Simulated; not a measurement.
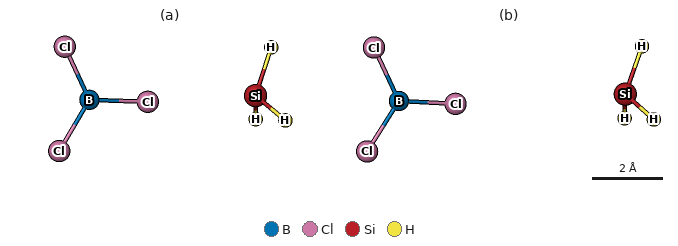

The structure of BSiH3Cl3 (multiplicity 2) before (left) and after (right) a relaxation, at one scale.

The picture is a ball-and-stick view, seen at a tilt.

The run was meant to prepare an end point of a later path (reaction) calculation, from a guessed geometry; whether the relaxed structure still is that end point isn't judged here.

These are results of UHF/6-31G* in the program, not measurements. (collinear spin; force threshold 0.03 eV/Å; at most 50 steps)

Q: Describe what moved and what it gained.

A: The largest moves after the best rigid fit, 0.99 Å, are those of Cl and H atoms. By element the largest moves are Cl 0.99 Å, H 0.99 Å, Si 0.96 Å, B 0.92 Å. Some distances before and after: B–Cl 1.815 → 1.745 Å, B–Cl 1.738 → 1.745 Å. Over 15 accepted moves (21 points after the start) the energy falls by 5.22 kcal/mol. The largest force component goes from 1.8 to 0.022 eV/Å. The line search rejected the trial steps at points 3, 6, 10, 12, 18, 19 of the run, counted from 0. The forces were under the threshold at step 11 (counted from 0), but the run went on from there.

Limits of the set-up: the start holds two separate molecules, 3.3 Å apart at their closest, whose relative position is a soft coordinate and is computed without a dispersion correction; Hartree-Fock leaves out electron correlation.

The run behind this (8 atoms in its input) needed 46 s on 2 threads of Arm Neoverse V1, with a peak memory of 0.28 GiB. Launch command: `dft run input.yaml --threads 2 --pin off --max-ram 3072MiB --backend cpu --events-out ev --progress --plain --runs-dir out`. The host was shared, and the program was a development build.
